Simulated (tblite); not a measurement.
# C₂H₉FSi₂: geometry relaxation (part 3 of 4)

The same run, continued: C₂H₉FSi₂, SMILES FCC[SiH2][SiH3]; GFN2-xTB geometry optimisation, gas phase (tblite 0.8.0). 

Geometry of the input (Å):
```
F  -0.8860  1.8357  -0.2877
C  -1.7410  0.7774  -0.2340
C  -1.0039  -0.4634  -0.7341
Si 0.3563  -1.0903  0.3481
Si 2.1099  0.3921  0.4603
H  -2.6050  1.0013  -0.8581
H  -2.0772  0.6688  0.8063
H  -1.7399  -1.2602  -0.8579
H  -0.5948  -0.2481  -1.7283
H  0.8271  -2.3996  -0.1867
H  -0.1926  -1.3714  1.7131
H  3.2479  -0.2154  1.1939
H  2.5740  0.7338  -0.9084
H  1.7245  1.6387  1.1616
```

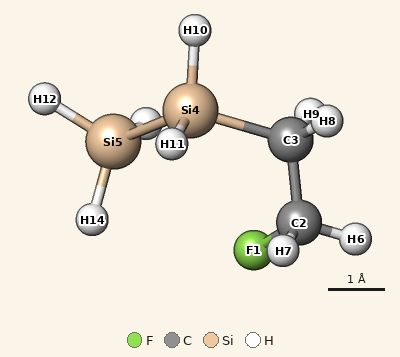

*The geometry at step 75 of the log (ball-and-stick view, seen at a tilt; atoms are numbered from 1 in the order of the input).*

## Trajectory as extended XYZ, continued
```
14
Properties=species:S:1:pos:R:3:forces:R:3 step=58 energy=-463.80211
F    -0.8087    1.7819   -0.1653   -0.0020  -0.0150  -0.0020
C    -1.7184    0.7483   -0.2527   -0.0020   0.0030  -0.0030
C    -1.0485   -0.5150   -0.7519   -0.0100   0.0060  -0.0010
Si    0.3900   -1.0870    0.3778   -0.0080  -0.0050   0.0060
Si    2.1252    0.4377    0.4636    0.0060   0.0060  -0.0010
H    -2.5101    1.0970   -0.9266    0.0060  -0.0040   0.0040
H    -2.1288    0.6136    0.7539    0.0100   0.0010  -0.0110
H    -1.8153   -1.2864   -0.8183    0.0020  -0.0020   0.0000
H    -0.6829   -0.3436   -1.7654   -0.0020   0.0110   0.0060
H     0.7676   -2.4001   -0.1697    0.0040  -0.0010   0.0080
H    -0.2353   -1.3687    1.6819   -0.0020   0.0010  -0.0040
H     3.2821   -0.1684    1.1353   -0.0020  -0.0020  -0.0050
H     2.5808    0.8314   -0.8735   -0.0050   0.0050   0.0010
H     1.8016    1.6587    1.1992    0.0030  -0.0030   0.0030
14
Properties=species:S:1:pos:R:3:forces:R:3 step=60 energy=-463.80222
F    -0.8073    1.7809   -0.1653   -0.0090  -0.0140  -0.0070
C    -1.7186    0.7486   -0.2545   -0.0020   0.0060   0.0030
C    -1.0484   -0.5152   -0.7522   -0.0070   0.0070   0.0040
Si    0.3889   -1.0865    0.3807   -0.0050  -0.0080   0.0040
Si    2.1258    0.4378    0.4646   -0.0040   0.0000  -0.0020
H    -2.5096    1.0981   -0.9293    0.0170  -0.0050   0.0060
H    -2.1304    0.6149    0.7516    0.0080  -0.0030  -0.0090
H    -1.8151   -1.2867   -0.8194    0.0030  -0.0010  -0.0010
H    -0.6819   -0.3432   -1.7654    0.0020   0.0040   0.0090
H     0.7699   -2.3993   -0.1660   -0.0010   0.0030   0.0090
H    -0.2376   -1.3708    1.6843    0.0010   0.0070  -0.0150
H     3.2872   -0.1687    1.1289   -0.0070  -0.0010  -0.0090
H     2.5720    0.8335   -0.8753   -0.0020   0.0070   0.0070
H     1.8044    1.6562    1.2056    0.0050  -0.0040   0.0000
14
Properties=species:S:1:pos:R:3:forces:R:3 step=62 energy=-463.80231
F    -0.8030    1.7764   -0.1607   -0.0010   0.0040  -0.0070
C    -1.7182    0.7487   -0.2565    0.0020  -0.0010   0.0060
C    -1.0496   -0.5165   -0.7520    0.0030  -0.0030   0.0050
Si    0.3881   -1.0858    0.3826    0.0010   0.0010  -0.0060
Si    2.1259    0.4387    0.4647   -0.0130  -0.0060  -0.0020
H    -2.5040    1.1026   -0.9343    0.0090  -0.0040  -0.0030
H    -2.1355    0.6151    0.7468    0.0010  -0.0050   0.0080
H    -1.8160   -1.2883   -0.8175    0.0000  -0.0010  -0.0010
H    -0.6836   -0.3459   -1.7655    0.0080   0.0000   0.0060
H     0.7718   -2.3984   -0.1622   -0.0030   0.0000   0.0050
H    -0.2388   -1.3708    1.6853   -0.0020   0.0090  -0.0080
H     3.2909   -0.1695    1.1211   -0.0080  -0.0020  -0.0100
H     2.5639    0.8395   -0.8763    0.0000   0.0080   0.0080
H     1.8076    1.6537    1.2127    0.0050  -0.0020   0.0000
14
Properties=species:S:1:pos:R:3:forces:R:3 step=63 energy=-463.80235
F    -0.8013    1.7746   -0.1587    0.0030   0.0110  -0.0050
C    -1.7179    0.7487   -0.2571    0.0040  -0.0050   0.0050
C    -1.0501   -0.5171   -0.7516    0.0060  -0.0060   0.0030
Si    0.3878   -1.0855    0.3830    0.0020   0.0040  -0.0090
Si    2.1255    0.4391    0.4646   -0.0130  -0.0050  -0.0010
H    -2.5012    1.1044   -0.9366    0.0020  -0.0030  -0.0070
H    -2.1378    0.6150    0.7449   -0.0010  -0.0040   0.0130
H    -1.8165   -1.2889   -0.8165   -0.0020   0.0000  -0.0010
H    -0.6842   -0.3474   -1.7653    0.0090  -0.0010   0.0040
H     0.7723   -2.3981   -0.1608   -0.0030  -0.0040   0.0020
H    -0.2390   -1.3704    1.6853   -0.0050   0.0080  -0.0020
H     3.2918   -0.1699    1.1179   -0.0070  -0.0030  -0.0100
H     2.5612    0.8422   -0.8763    0.0000   0.0080   0.0060
H     1.8088    1.6528    1.2153    0.0040  -0.0010   0.0000
14
Properties=species:S:1:pos:R:3:forces:R:3 step=65 energy=-463.80246
F    -0.7984    1.7721   -0.1564    0.0080   0.0160   0.0030
C    -1.7173    0.7487   -0.2583    0.0060  -0.0100   0.0000
C    -1.0505   -0.5182   -0.7506    0.0090  -0.0070  -0.0030
Si    0.3869   -1.0850    0.3848    0.0010   0.0010  -0.0050
Si    2.1235    0.4390    0.4648   -0.0020   0.0040  -0.0010
H    -2.4953    1.1069   -0.9422   -0.0120  -0.0040  -0.0050
H    -2.1420    0.6153    0.7416   -0.0020   0.0020   0.0130
H    -1.8170   -1.2900   -0.8156   -0.0010   0.0030  -0.0010
H    -0.6831   -0.3492   -1.7636    0.0080  -0.0040  -0.0030
H     0.7739   -2.3973   -0.1561   -0.0020  -0.0130  -0.0050
H    -0.2407   -1.3699    1.6859   -0.0100   0.0070   0.0120
H     3.2948   -0.1711    1.1075   -0.0050  -0.0090  -0.0060
H     2.5517    0.8489   -0.8762    0.0010   0.0100  -0.0010
H     1.8129    1.6493    1.2227   -0.0010   0.0030   0.0040
14
Properties=species:S:1:pos:R:3:forces:R:3 step=67 energy=-463.80257
F    -0.7986    1.7735   -0.1603   -0.0010   0.0020   0.0080
C    -1.7168    0.7487   -0.2591    0.0040   0.0000  -0.0040
C    -1.0492   -0.5185   -0.7502    0.0060   0.0010  -0.0040
Si    0.3854   -1.0851    0.3876    0.0010  -0.0120   0.0080
Si    2.1215    0.4381    0.4655    0.0080   0.0120  -0.0030
H    -2.4948    1.1048   -0.9446   -0.0100  -0.0060   0.0090
H    -2.1411    0.6165    0.7418    0.0040   0.0080  -0.0050
H    -1.8161   -1.2897   -0.8186    0.0040   0.0050  -0.0030
H    -0.6779   -0.3470   -1.7614    0.0030  -0.0100  -0.0070
H     0.7757   -2.3975   -0.1505   -0.0050  -0.0140  -0.0070
H    -0.2449   -1.3703    1.6874   -0.0070   0.0100   0.0100
H     3.2982   -0.1726    1.0971   -0.0040  -0.0130  -0.0030
H     2.5408    0.8529   -0.8765    0.0010   0.0130  -0.0060
H     1.8171    1.6457    1.2300   -0.0060   0.0060   0.0060
14
Properties=species:S:1:pos:R:3:forces:R:3 step=68 energy=-463.80264
F    -0.7991    1.7748   -0.1630   -0.0080  -0.0080   0.0080
C    -1.7165    0.7485   -0.2594    0.0020   0.0070  -0.0040
C    -1.0482   -0.5184   -0.7503    0.0040   0.0060  -0.0020
Si    0.3847   -1.0855    0.3891    0.0030  -0.0160   0.0130
Si    2.1207    0.4379    0.4659    0.0090   0.0120  -0.0030
H    -2.4957    1.1029   -0.9448   -0.0030  -0.0070   0.0160
H    -2.1397    0.6173    0.7424    0.0080   0.0080  -0.0150
H    -1.8152   -1.2893   -0.8207    0.0070   0.0050  -0.0040
H    -0.6748   -0.3456   -1.7606    0.0000  -0.0130  -0.0070
H     0.7765   -2.3982   -0.1479   -0.0080  -0.0110  -0.0060
H    -0.2477   -1.3702    1.6885   -0.0040   0.0110   0.0060
H     3.2997   -0.1736    1.0922   -0.0040  -0.0140  -0.0010
H     2.5357    0.8547   -0.8767    0.0010   0.0140  -0.0070
H     1.8191    1.6442    1.2335   -0.0070   0.0060   0.0060
14
Properties=species:S:1:pos:R:3:forces:R:3 step=70 energy=-463.80294
F    -0.7968    1.7755   -0.1664   -0.0220  -0.0260   0.0030
C    -1.7140    0.7480   -0.2620   -0.0050   0.0210  -0.0030
C    -1.0445   -0.5198   -0.7503   -0.0010   0.0160   0.0030
Si    0.3822   -1.0878    0.3962    0.0090  -0.0120   0.0170
Si    2.1171    0.4392    0.4665    0.0050   0.0030  -0.0040
H    -2.4932    1.0997   -0.9496    0.0140  -0.0050   0.0260
H    -2.1392    0.6205    0.7400    0.0190   0.0000  -0.0320
H    -1.8130   -1.2887   -0.8262    0.0110   0.0020  -0.0030
H    -0.6649   -0.3458   -1.7581   -0.0050  -0.0140  -0.0070
H     0.7791   -2.4019   -0.1362   -0.0180   0.0040   0.0030
H    -0.2591   -1.3666    1.6932    0.0090   0.0090  -0.0050
H     3.3056   -0.1803    1.0669   -0.0050  -0.0090   0.0010
H     2.5119    0.8700   -0.8781   -0.0010   0.0150  -0.0010
H     1.8281    1.6376    1.2522   -0.0080  -0.0040   0.0010
14
Properties=species:S:1:pos:R:3:forces:R:3 step=72 energy=-463.80328
F    -0.7887    1.7693   -0.1591   -0.0090  -0.0060  -0.0060
C    -1.7097    0.7472   -0.2660   -0.0030   0.0100  -0.0030
C    -1.0423   -0.5235   -0.7495    0.0010   0.0090   0.0000
Si    0.3810   -1.0898    0.4028    0.0030   0.0110   0.0030
Si    2.1128    0.4431    0.4653    0.0030  -0.0080  -0.0010
H    -2.4810    1.1033   -0.9594    0.0060   0.0050   0.0060
H    -2.1458    0.6225    0.7310    0.0150  -0.0180  -0.0110
H    -1.8128   -1.2900   -0.8265    0.0090  -0.0030   0.0040
H    -0.6594   -0.3544   -1.7569   -0.0040  -0.0040  -0.0070
H     0.7800   -2.4062   -0.1232   -0.0230   0.0110   0.0100
H    -0.2690   -1.3584    1.6975    0.0170   0.0010   0.0010
H     3.3094   -0.1898    1.0352   -0.0010  -0.0010   0.0030
H     2.4866    0.8965   -0.8782   -0.0070   0.0110   0.0050
H     1.8383    1.6297    1.2750   -0.0080  -0.0170  -0.0040
14
Properties=species:S:1:pos:R:3:forces:R:3 step=73 energy=-463.80337
F    -0.7850    1.7658   -0.1535   -0.0010   0.0060  -0.0070
C    -1.7086    0.7474   -0.2676    0.0000   0.0000  -0.0040
C    -1.0426   -0.5248   -0.7488    0.0030   0.0020  -0.0050
Si    0.3810   -1.0895    0.4043   -0.0020   0.0160  -0.0030
Si    2.1119    0.4444    0.4648    0.0060  -0.0070  -0.0010
H    -2.4746    1.1070   -0.9645   -0.0020   0.0070  -0.0020
H    -2.1507    0.6223    0.7263    0.0110  -0.0190   0.0000
H    -1.8136   -1.2910   -0.8239    0.0080  -0.0040   0.0060
H    -0.6600   -0.3592   -1.7568   -0.0020   0.0000  -0.0060
H     0.7795   -2.4064   -0.1204   -0.0210   0.0070   0.0090
H    -0.2694   -1.3564    1.6985    0.0150  -0.0010   0.0080
H     3.3107   -0.1919    1.0266    0.0000   0.0010   0.0020
H     2.4800    0.9049   -0.8780   -0.0070   0.0090   0.0060
H     1.8408    1.6270    1.2813   -0.0080  -0.0180  -0.0030
14
Properties=species:S:1:pos:R:3:forces:R:3 step=75 energy=-463.80358
F    -0.7773    1.7593   -0.1433    0.0100   0.0240  -0.0060
C    -1.7060    0.7479   -0.2726    0.0060  -0.0150  -0.0060
C    -1.0421   -0.5275   -0.7473    0.0060  -0.0090  -0.0150
Si    0.3801   -1.0880    0.4095   -0.0120   0.0140  -0.0100
Si    2.1096    0.4461    0.4640    0.0140  -0.0010  -0.0030
H    -2.4600    1.1148   -0.9778   -0.0140   0.0080  -0.0100
H    -2.1608    0.6216    0.7149    0.0020  -0.0130   0.0160
H    -1.8141   -1.2931   -0.8191    0.0050  -0.0030   0.0080
H    -0.6583   -0.3693   -1.7560    0.0010   0.0060  -0.0060
H     0.7775   -2.4062   -0.1107   -0.0160  -0.0030   0.0040
H    -0.2711   -1.3529    1.7031    0.0110   0.0010   0.0180
H     3.3162   -0.1972    1.0009    0.0000   0.0040   0.0000
H     2.4574    0.9268   -0.8773   -0.0060   0.0040   0.0100
H     1.8481    1.6173    1.2998   -0.0070  -0.0160   0.0000
14
Properties=species:S:1:pos:R:3:forces:R:3 step=76 energy=-463.80379
F    -0.7742    1.7572   -0.1409    0.0240   0.0370  -0.0050
C    -1.7036    0.7479   -0.2761    0.0130  -0.0290  -0.0060
C    -1.0401   -0.5286   -0.7473    0.0070  -0.0150  -0.0160
Si    0.3790   -1.0865    0.4142   -0.0190   0.0040  -0.0110
Si    2.1080    0.4467    0.4633    0.0080  -0.0010  -0.0050
H    -2.4531    1.1172   -0.9841   -0.0280   0.0110  -0.0220
H    -2.1625    0.6204    0.7086   -0.0120  -0.0100   0.0330
H    -1.8124   -1.2938   -0.8186    0.0030  -0.0040   0.0080
H    -0.6537   -0.3741   -1.7555    0.0020   0.0100  -0.0090
H     0.7740   -2.4069   -0.1010   -0.0100  -0.0110  -0.0010
H    -0.2737   -1.3494    1.7074    0.0090   0.0060   0.0190
H     3.3194   -0.2021    0.9806    0.0110   0.0020   0.0020
H     2.4389    0.9436   -0.8756   -0.0010   0.0030   0.0010
H     1.8535    1.6081    1.3135   -0.0070  -0.0040   0.0110
14
Properties=species:S:1:pos:R:3:forces:R:3 step=78 energy=-463.80425
F    -0.7704    1.7590   -0.1467    0.0050   0.0060  -0.0060
C    -1.6983    0.7470   -0.2826    0.0020  -0.0040   0.0000
C    -1.0331   -0.5298   -0.7501    0.0010  -0.0080  -0.0060
Si    0.3748   -1.0847    0.4250   -0.0100  -0.0190  -0.0010
Si    2.1047    0.4469    0.4624   -0.0110  -0.0030   0.0000
H    -2.4481    1.1158   -0.9916   -0.0110  -0.0010  -0.0060
H    -2.1574    0.6173    0.7025   -0.0090   0.0090   0.0110
H    -1.8056   -1.2945   -0.8235    0.0020  -0.0020  -0.0030
H    -0.6384   -0.3776   -1.7555   -0.0090   0.0090  -0.0060
H     0.7657   -2.4110   -0.0775   -0.0030  -0.0140  -0.0030
H    -0.2842   -1.3405    1.7175    0.0130   0.0180   0.0030
H     3.3265   -0.2132    0.9376    0.0220   0.0060   0.0010
H     2.3979    0.9768   -0.8720    0.0100  -0.0010  -0.0060
H     1.8652    1.5881    1.3429   -0.0030   0.0040   0.0220
14
Properties=species:S:1:pos:R:3:forces:R:3 step=80 energy=-463.80439
F    -0.7734    1.7633   -0.1563   -0.0040  -0.0090  -0.0040
C    -1.6980    0.7464   -0.2821   -0.0050   0.0050   0.0000
C    -1.0304   -0.5288   -0.7517   -0.0040   0.0030   0.0020
Si    0.3733   -1.0865    0.4270    0.0050  -0.0070  -0.0040
Si    2.1040    0.4459    0.4631   -0.0080  -0.0060   0.0060
H    -2.4552    1.1100   -0.9868    0.0020  -0.0050   0.0020
H    -2.1500    0.6183    0.7071    0.0010   0.0070  -0.0060
H    -1.8021   -1.2938   -0.8296    0.0000  -0.0020  -0.0060
H    -0.6330   -0.3718   -1.7554   -0.0110   0.0040  -0.0020
H     0.7651   -2.4134   -0.0735   -0.0070  -0.0110  -0.0010
H    -0.2891   -1.3389    1.7184    0.0140   0.0160   0.0010
H     3.3282   -0.2142    0.9343    0.0120   0.0110  -0.0030
H     2.3931    0.9765   -0.8722    0.0090  -0.0010   0.0000
H     1.8668    1.5866    1.3461   -0.0020  -0.0060   0.0140
14
Properties=species:S:1:pos:R:3:forces:R:3 step=81 energy=-463.80446
F    -0.7741    1.7639   -0.1582   -0.0110  -0.0150  -0.0040
C    -1.6984    0.7463   -0.2814   -0.0070   0.0080   0.0000
C    -1.0304   -0.5285   -0.7522   -0.0070   0.0050   0.0030
Si    0.3733   -1.0872    0.4259    0.0110   0.0020  -0.0080
Si    2.1041    0.4455    0.4633   -0.0060  -0.0050   0.0060
H    -2.4577    1.1090   -0.9847    0.0090  -0.0070   0.0080
H    -2.1483    0.6182    0.7090    0.0050   0.0080  -0.0130
H    -1.8016   -1.2940   -0.8304   -0.0030  -0.0010  -0.0060
H    -0.6341   -0.3701   -1.7562   -0.0090   0.0020   0.0010
H     0.7646   -2.4143   -0.0747   -0.0070  -0.0110   0.0000
H    -0.2883   -1.3378    1.7178    0.0110   0.0130   0.0040
H     3.3280   -0.2131    0.9380    0.0080   0.0110  -0.0030
H     2.3967    0.9739   -0.8723    0.0070  -0.0010   0.0030
H     1.8655    1.5877    1.3444   -0.0020  -0.0100   0.0100
14
Properties=species:S:1:pos:R:3:forces:R:3 step=83 energy=-463.80476
F    -0.7741    1.7640   -0.1619   -0.0160  -0.0160  -0.0040
C    -1.6984    0.7458   -0.2816   -0.0070   0.0040   0.0020
C    -1.0303   -0.5282   -0.7545   -0.0100   0.0000   0.0000
Si    0.3734   -1.0889    0.4234    0.0190   0.0190  -0.0190
Si    2.1036    0.4441    0.4633    0.0160   0.0090   0.0030
H    -2.4610    1.1079   -0.9821    0.0160  -0.0110   0.0120
H    -2.1441    0.6169    0.7107    0.0030   0.0120  -0.0130
H    -1.7994   -1.2956   -0.8323   -0.0150   0.0040  -0.0040
H    -0.6378   -0.3681   -1.7598    0.0040  -0.0010   0.0090
H     0.7575   -2.4194   -0.0733   -0.0040  -0.0090   0.0010
H    -0.2827   -1.3284    1.7198   -0.0010   0.0040   0.0040
H     3.3297   -0.2112    0.9386   -0.0020   0.0110  -0.0050
H     2.4007    0.9768   -0.8704   -0.0010  -0.0060   0.0150
H     1.8623    1.5839    1.3483   -0.0010  -0.0190  -0.0020
14
Properties=species:S:1:pos:R:3:forces:R:3 step=84 energy=-463.80490
F    -0.7726    1.7626   -0.1618   -0.0070  -0.0060  -0.0050
C    -1.6974    0.7455   -0.2836   -0.0030  -0.0040   0.0030
C    -1.0297   -0.5289   -0.7553   -0.0070  -0.0060   0.0000
Si    0.3733   -1.0889    0.4241    0.0100   0.0120  -0.0160
Si    2.1027    0.4439    0.4631    0.0280   0.0140   0.0000
H    -2.4582    1.1086   -0.9849    0.0070  -0.0080   0.0050
H    -2.1443    0.6165    0.7077   -0.0060   0.0110  -0.0020
H    -1.7986   -1.2965   -0.8328   -0.0190   0.0050  -0.0020
H    -0.6376   -0.3698   -1.7609    0.0100  -0.0020   0.0090
H     0.7523   -2.4226   -0.0683   -0.0010  -0.0050   0.0020
H    -0.2802   -1.3221    1.7234   -0.0030   0.0030  -0.0040
H     3.3327   -0.2118    0.9280   -0.0050   0.0100  -0.0050
H     2.3936    0.9864   -0.8681   -0.0030  -0.0070   0.0180
H     1.8634    1.5768    1.3577   -0.0010  -0.0190  -0.0030
14
Properties=species:S:1:pos:R:3:forces:R:3 step=86 energy=-463.80515
F    -0.7682    1.7587   -0.1594    0.0090   0.0070  -0.0040
C    -1.6950    0.7450   -0.2886    0.0010  -0.0070   0.0020
C    -1.0285   -0.5316   -0.7554    0.0000  -0.0080   0.0040
Si    0.3729   -1.0881    0.4280   -0.0110  -0.0120   0.0010
Si    2.1011    0.4448    0.4633    0.0330   0.0100  -0.0030
H    -2.4481    1.1106   -0.9957   -0.0120  -0.0020  -0.0080
H    -2.1498    0.6181    0.6987   -0.0130   0.0040   0.0120
H    -1.7990   -1.2977   -0.8330   -0.0110   0.0040   0.0000
H    -0.6330   -0.3755   -1.7601    0.0070  -0.0030   0.0060
H     0.7452   -2.4274   -0.0553    0.0040   0.0040   0.0010
H    -0.2796   -1.3127    1.7304   -0.0010   0.0070  -0.0190
H     3.3410   -0.2135    0.8970   -0.0050   0.0070  -0.0010
H     2.3693    1.0089   -0.8631   -0.0020   0.0000   0.0110
H     1.8709    1.5601    1.3815    0.0010  -0.0110  -0.0020
14
Properties=species:S:1:pos:R:3:forces:R:3 step=88 energy=-463.80531
F    -0.7638    1.7557   -0.1588    0.0040   0.0020  -0.0030
C    -1.6929    0.7442   -0.2923   -0.0020   0.0030  -0.0010
C    -1.0272   -0.5345   -0.7550    0.0010   0.0010   0.0070
Si    0.3720   -1.0881    0.4322   -0.0070  -0.0100   0.0070
Si    2.1007    0.4460    0.4640    0.0090  -0.0050  -0.0030
H    -2.4405    1.1113   -1.0046   -0.0110  -0.0010  -0.0060
H    -2.1551    0.6208    0.6924   -0.0020  -0.0020   0.0040
H    -1.7998   -1.2985   -0.8343    0.0020   0.0030  -0.0010
H    -0.6265   -0.3797   -1.7580   -0.0050  -0.0060   0.0040
H     0.7424   -2.4307   -0.0432    0.0060   0.0060  -0.0020
H    -0.2840   -1.3060    1.7335   -0.0020   0.0050  -0.0100
H     3.3484   -0.2145    0.8687    0.0020   0.0020   0.0030
H     2.3455    1.0271   -0.8588    0.0030   0.0080   0.0030
H     1.8801    1.5464    1.4022    0.0020  -0.0070  -0.0030
14
Properties=species:S:1:pos:R:3:forces:R:3 step=89 energy=-463.80533
F    -0.7640    1.7559   -0.1602    0.0010   0.0000  -0.0020
C    -1.6930    0.7441   -0.2921   -0.0030   0.0030  -0.0020
C    -1.0271   -0.5345   -0.7550    0.0000   0.0030   0.0060
Si    0.3719   -1.0885    0.4321    0.0000  -0.0010   0.0030
Si    2.1011    0.4459    0.4642   -0.0040  -0.0110  -0.0020
H    -2.4416    1.1104   -1.0040   -0.0080  -0.0010  -0.0040
H    -2.1544    0.6212    0.6932    0.0010  -0.0020   0.0000
H    -1.7998   -1.2984   -0.8351    0.0020   0.0030   0.0000
H    -0.6260   -0.3791   -1.7577   -0.0060  -0.0060   0.0030
H     0.7426   -2.4310   -0.0426    0.0060   0.0030  -0.0030
H    -0.2850   -1.3051    1.7326   -0.0050   0.0030  -0.0010
H     3.3489   -0.2138    0.8682    0.0100  -0.0040   0.0060
H     2.3450    1.0270   -0.8581    0.0050   0.0120  -0.0050
H     1.8808    1.5457    1.4027    0.0000  -0.0030   0.0010
14
Properties=species:S:1:pos:R:3:forces:R:3 step=91 energy=-463.80535
F    -0.7633    1.7558   -0.1616   -0.0050  -0.0020  -0.0020
C    -1.6926    0.7440   -0.2928   -0.0040   0.0030  -0.0020
C    -1.0265   -0.5348   -0.7551   -0.0030   0.0030   0.0020
Si    0.3714   -1.0889    0.4333    0.0060   0.0070  -0.0020
Si    2.1010    0.4456    0.4642   -0.0040  -0.0070  -0.0030
H    -2.4418    1.1099   -1.0046    0.0000  -0.0030   0.0010
H    -2.1536    0.6210    0.6928    0.0030   0.0010  -0.0040
H    -1.7991   -1.2986   -0.8362    0.0000   0.0010   0.0020
H    -0.6247   -0.3796   -1.7575   -0.0040  -0.0040   0.0020
H     0.7421   -2.4318   -0.0395    0.0060   0.0010  -0.0030
H    -0.2871   -1.3025    1.7329   -0.0070   0.0000   0.0060
H     3.3504   -0.2146    0.8629    0.0060  -0.0020   0.0040
H     2.3402    1.0314   -0.8573    0.0040   0.0080   0.0020
H     1.8827    1.5427    1.4069    0.0020  -0.0080  -0.0030
```

The GFN2-xTB geometry optimisation behind this (14 atoms in its input) took 0.49 s of wall time on one thread of Arm Neoverse V1, with a peak memory of 0.18 GiB. The host was shared with other jobs.
